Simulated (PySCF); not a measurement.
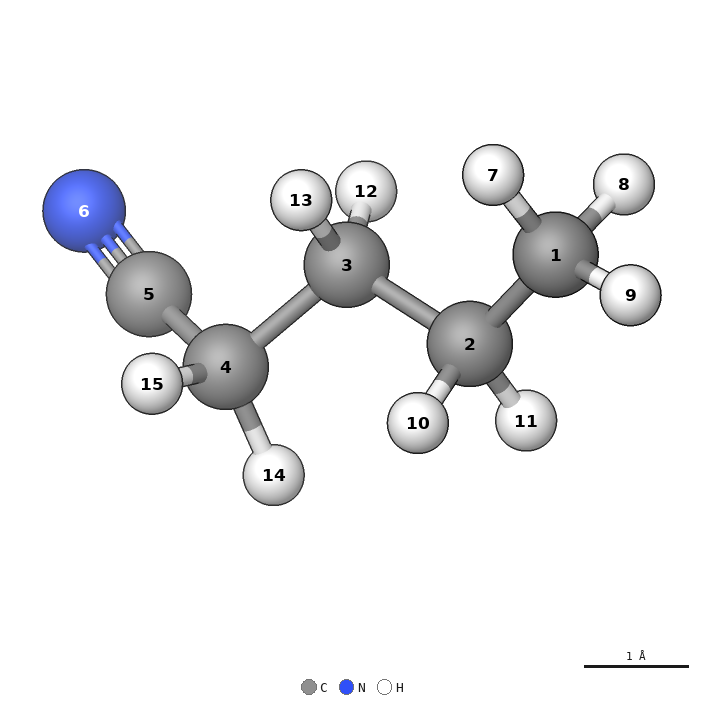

The view is orthographic, and the bar gives the scale. Geometry: a distorted geometry made from a computed GFN2-xTB structure, not a minimum.

Give an XYZ file in the frame of the picture: x to the right, y up, z towards the viewer, origin at the mean of the atomic positions.

```xyz
15
C5H9N
C    1.75   0.43   1.25
C    0.92  -0.43   0.38
C   -0.27   0.33  -0.34
C   -1.43  -0.66  -0.74
C   -2.17   0.05  -1.77
N   -2.80   0.85  -2.40
H    1.15   1.20   1.78
H    2.41   1.10   0.59
H    2.47   0.04   2.02
H    0.42  -1.20   1.08
H    1.46  -1.17  -0.20
H   -0.08   1.04  -1.22
H   -0.71   0.95   0.55
H   -0.97  -1.70  -1.12
H   -2.14  -0.82   0.12
```

The PBE0/pcSseg-1 NMR shielding run behind this (15 atoms in its input) needed 19 s of wall time on one thread (processor not recorded).
